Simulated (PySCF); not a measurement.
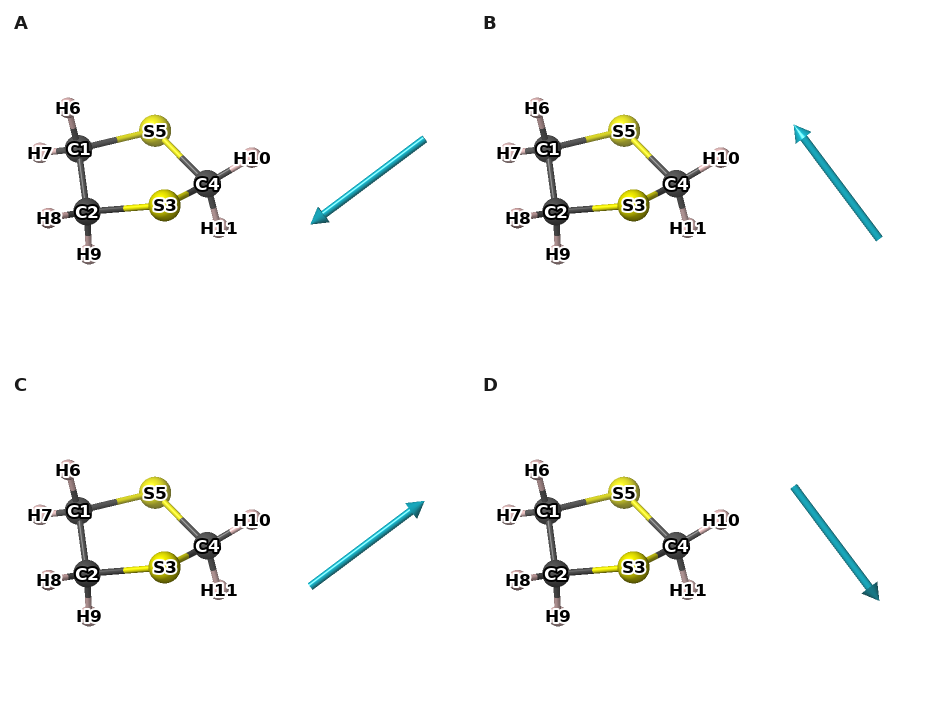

The same molecule four times, each with an arrow. Computed geometry: GFN2-xTB optimisation. No frequency run is at hand to confirm it as a minimum. Method: PBE0/pcSseg-1, gas phase (PySCF 2.14.0).

**Which arrow points along the dipole moment, from the negative to the positive end?**

A. The dipole moment is 1.43 D; it points from the side of H10 to the side of H8 (the outermost atoms at the two ends).

The PBE0/pcSseg-1 NMR shielding run behind this (11 atoms in its input) took 10 s (wall time) on one thread (processor not recorded).
